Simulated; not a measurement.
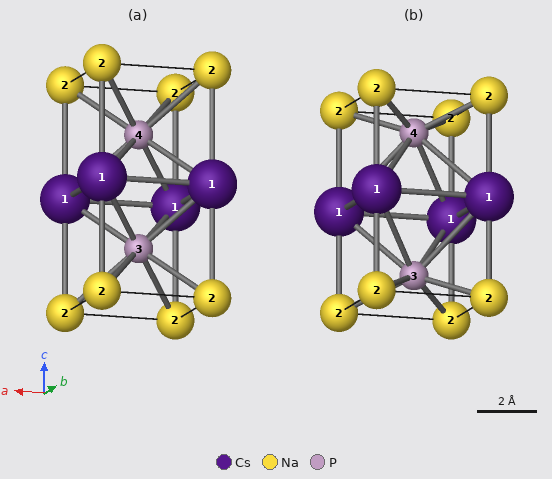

The structure of solid CsNaP$_{2}$ (a generated structure, set up in P4/mmm) (coarse preliminary run) before (left) and after (right) a relaxation, at one scale.

A ball-and-stick model of the cell of the calculation, seen from a free direction.

The calculation used an electronic-structure code, DFT PBE, scalar-relativistic, plane waves, PAW.

Input
```yaml
crystal:
  lattice:
    - [3.97794335, 0.0, 0.0]
    - [0.0, 3.97794335, 0.0]
    - [0.0, 0.0, 7.95588671]
  atoms:
    - { symbol: Cs, position: [0.0, 0.0, 0.5] }
    - { symbol: Na, position: [0.0, 0.0, 0.0] }
    - { symbol: P, position: [0.5, 0.5, 0.25] }
    - { symbol: P, position: [0.5, 0.5, 0.75] }
basis:
  ecutwfc: 420
kpoints:
  mp_grid: { grid: [4, 4, 2] }
hamiltonian:
  xc: pbe
scf:
  occupations: { method: gaussian, width: 0.1 }
  lower_state_search: "off"
output:
  forces: true
  stress: true
  eigenvalues: true
relax:
  adjacent_minimum: "off"
  f_tol: 0.04
  max_steps: 70
  cell: { stress_tol: 0.4 }
```

Launched with:
```bash
dft run input.yaml --threads 1 --pin off --max-ram 2048MiB --backend cpu --events-out ev --progress --plain --runs-dir out
```

**Summarise the run.**

The energy falls by 3.343 eV per cell of the calculation in 7 accepted moves (9 points after the start). Largest force component: 1 eV/Å at the start, 0.022 eV/Å at the end. The pressure goes from −2.10 to 0.10 GPa. The line search rejected the trial step at point 5 of the run, counted from 0. The SCF was repeated once at an unchanged geometry on a basis and grid sized afresh for the cell, which shifted the energy by 0.3 meV per cell of the calculation at most. The largest moves relative to the cell, 0.73 Å, are those of P3 and P4. P3 goes along −c. Cs and Na stay in place. The volume changes by −8.0 %, with a = b 3.978 → 4.050 Å (+1.8 %), c 7.956 → 7.062 Å (−11.2 %). Near-neighbour distances that change, for instance: P3–P4 3.978 → 2.073 Å, Cs1–Na2 3.978 → 3.531 Å, Na2–P3 3.445 → 3.046 Å, Cs1–P3 3.445 → 3.798 Å. New near contacts form: P3–P4 (3.98 → 2.07 Å). Bond angles that change, for instance: Cs1–P3–Cs1 109.5° → 97.9°, Cs1–P3–Cs1 70.5° → 64.4°. The space group stays P4/mmm (No. 123). The run took 28 s on 1 thread of Arm Neoverse V1 (shared host), peak memory 0.37 GiB.

Limits of the set-up: the k-point mesh may be coarse for a cell with partly filled bands.
